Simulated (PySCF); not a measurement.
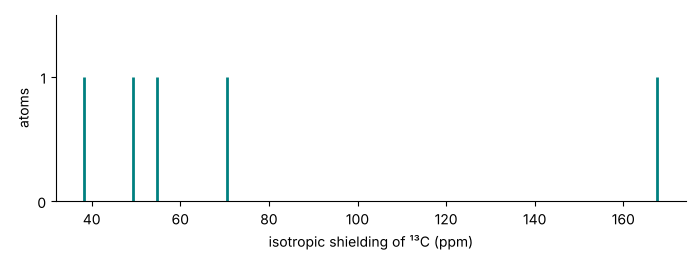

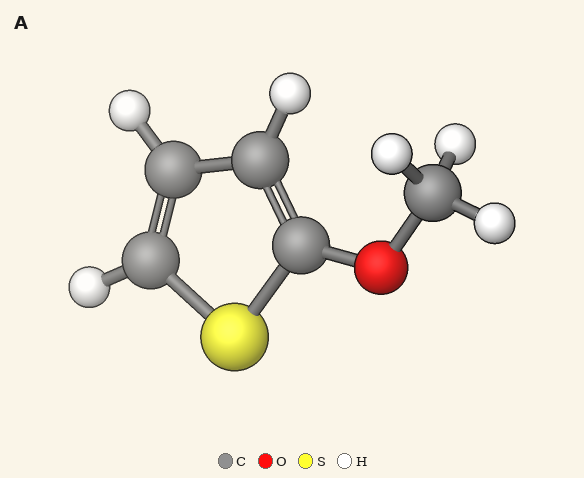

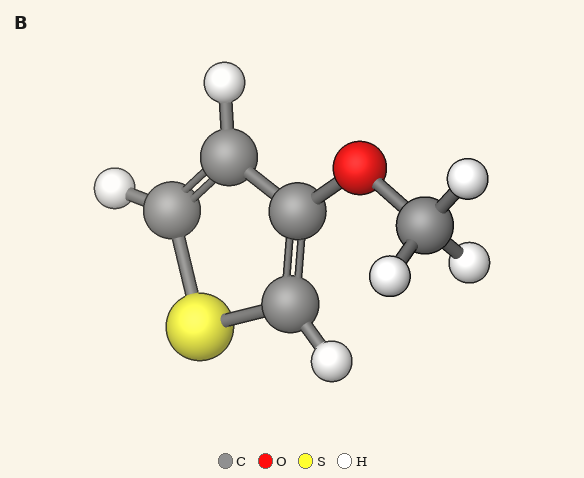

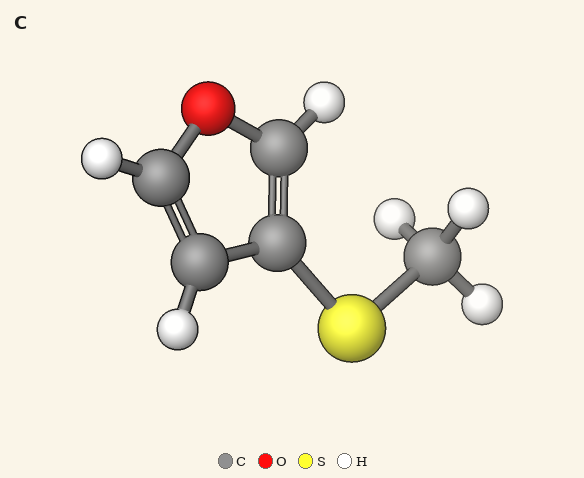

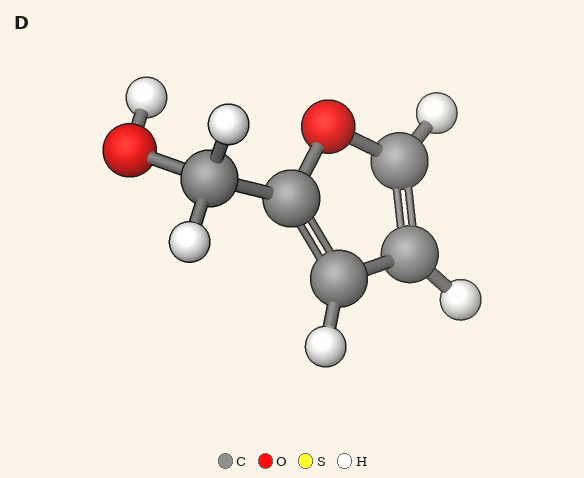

The sticks are computed shieldings of one of the molecules, for one fixed geometry (GFN2-xTB) with near-equal lines merged to their mean. Low shielding means a high chemical shift. Method: GIAO PBE0/pcSseg-1 NMR shielding, non-relativistic, gas phase (PySCF 2.14.0).

> Match the spectrum to a structure.

C, `CSc1ccoc1`. Its 5 C atoms give lines at 38.4, 49.4, 54.8, 70.6, 167.7 ppm.

Time and hardware: 4 timed runs behind this (PBE0/pcSseg-1 NMR shielding; inputs of 13 atoms) took 11 to 20 s of wall time each, on one thread of Intel Xeon at 2.3 GHz (where recorded). Some hosts were shared with other jobs.
